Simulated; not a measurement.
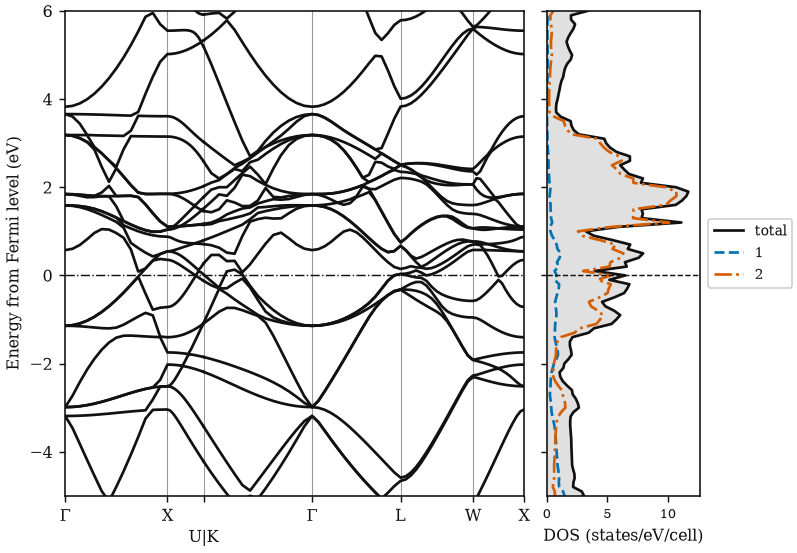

Band structure and density of states. Energies are counted from the Fermi level. The partial curves are projected on Löwdin-orthogonalised atomic shells.

Structure: LiTl₂B₆, space group Fm-3m (No. 225), 9 atoms in the cell.

Method: DFT PBE, scalar-relativistic, plane waves, PAW, no spin polarisation, 8×8×8 k mesh, 420 eV cutoff, Gaussian smearing of 0.1 eV.

Question: The numbered curves are projections. Which is which? The candidates: B 2p, B 2s.

Answer: 1 is B 2s; 2 is B 2p.

Question: Does this material conduct, going by its bands?

Answer: A metal: bands cross the Fermi level along this path.

The structure is an invented one, so it need not be a known or stable phase. Spin-orbit coupling is left out, which matters for Tl.

Timing: the PBE single point behind this (9 atoms in its input) took 1.9 min of wall time on one thread of Arm Neoverse V2, with a peak memory of 0.7 GiB. The host was shared with other jobs. The program was a development build.
